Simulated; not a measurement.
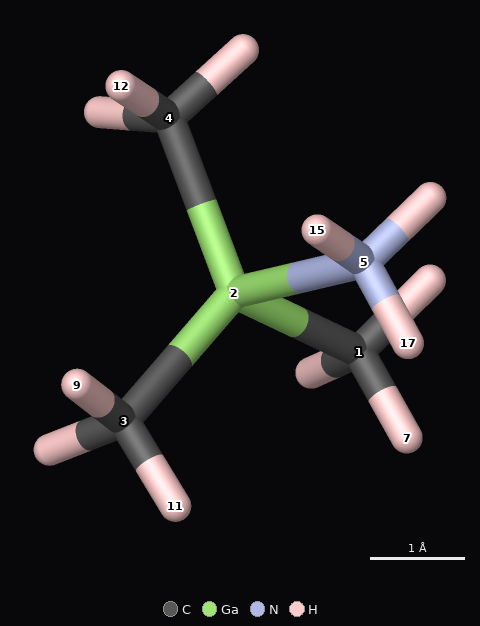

**Figure 1.** The structure as given in the input (stick view, seen at a tilt; atoms are numbered from 1 in the order of the input). Sticks mark near contacts. Bond lengths as drawn: C–Ga 2.00 Å, C–H 1.09 Å, Ga–N 2.18 Å and H–N 1.01 Å.

**C₃H₁₂GaN: single-point calculation**

C₃H₁₂GaN, SMILES C[Ga-](C)(C)[NH3+], computed with HF/STO-3G, RHF.

The geometry comes from this level: PBE0-D4/def2-TZVP.

### The input
```yaml
crystal:
  periodic: [false, false, false]
  atoms:
    - symbol: C
      position_ang: [-0.724690, 0.767350, -1.780960]
    - symbol: Ga
      position_ang: [0.155500, -0.156590, -0.247090]
    - symbol: C
      position_ang: [2.027140, 0.365110, 0.206730]
    - symbol: C
      position_ang: [-0.422310, -2.018890, 0.176160]
    - symbol: N
      position_ang: [-0.870130, 0.876400, 1.382070]
    - symbol: H
      position_ang: [-0.337770, 0.382760, -2.729300]
    - symbol: H
      position_ang: [-0.538820, 1.845740, -1.776900]
    - symbol: H
      position_ang: [-1.807520, 0.609810, -1.793330]
    - symbol: H
      position_ang: [2.328700, 0.007070, 1.195860]
    - symbol: H
      position_ang: [2.727720, -0.067300, -0.513810]
    - symbol: H
      position_ang: [2.173270, 1.449260, 0.179340]
    - symbol: H
      position_ang: [-0.082930, -2.343380, 1.164610]
    - symbol: H
      position_ang: [-0.002060, -2.721570, -0.549520]
    - symbol: H
      position_ang: [-1.509750, -2.134500, 0.136040]
    - symbol: H
      position_ang: [-0.554260, 0.531670, 2.281190]
    - symbol: H
      position_ang: [-1.871800, 0.734050, 1.323650]
    - symbol: H
      position_ang: [-0.690280, 1.873060, 1.345280]
basis:
  gaussian: {orbitals: STO-3G}
output: {orbitals: {seedname: orbitals}}
hamiltonian: {xc: hf}
accuracy: high
```

Hardware: 1 thread of Arm Neoverse V1, 24 GiB of memory available, shared host.

Run as:
```bash
dft run input.yaml --threads 1 --pin off --max-ram 3480MiB --events-out events.jsonl --progress --plain --runs-dir runs
```

### The program's output
```
Functional definition: HF
  name "HF"
  exchange = exact_x
  correlation = 0
1049 factors; integrals over basis functions are off by at most 3.2e-9 eV
mean field evaluation 1: about -56431.2204 eV, gradient 1.6e1 eV
mean field evaluation 2: about -56431.4219 eV, gradient 1.6e1 eV
mean field evaluation 4: about -56432.7342 eV, gradient 1.0e0 eV
mean field evaluation 8: about -56432.7450 eV, gradient 1.3e-3 eV
mean field -56432.74437443 eV, -2073.8651042723 hartree, gradient 9.8e-9 eV, S^2 0.000000; 0 other end points of the search recorded, 0 dependent functions left out
reference -56432.74437443 eV, -2073.8651042723 hartree; 34, 34 occupied and 16, 16 virtual orbitals, 1049 factors
Total energy: -56432.74437443 eV, -2073.8651042723 hartree
```

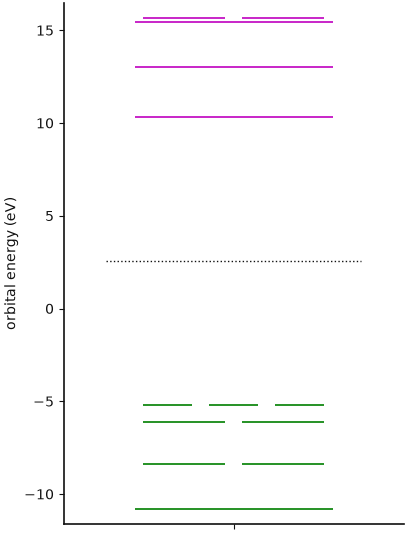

**Figure 2.** Orbital energies near the frontier; the dotted line parts filled from empty levels, and levels within 0.02 eV of each other stand side by side. Highest filled −5.18 eV, lowest empty 10.32 eV, 15.50 eV apart.

### Key numbers

- outcome: converged
- total energy: −2073.865104 hartree
- basis functions: 50
- SCF solution under orbital rotations: stable
- HOMO: −5.18 eV
- LUMO: 10.32 eV
- wall time: 1.4 s
- peak memory: 0.12 GiB
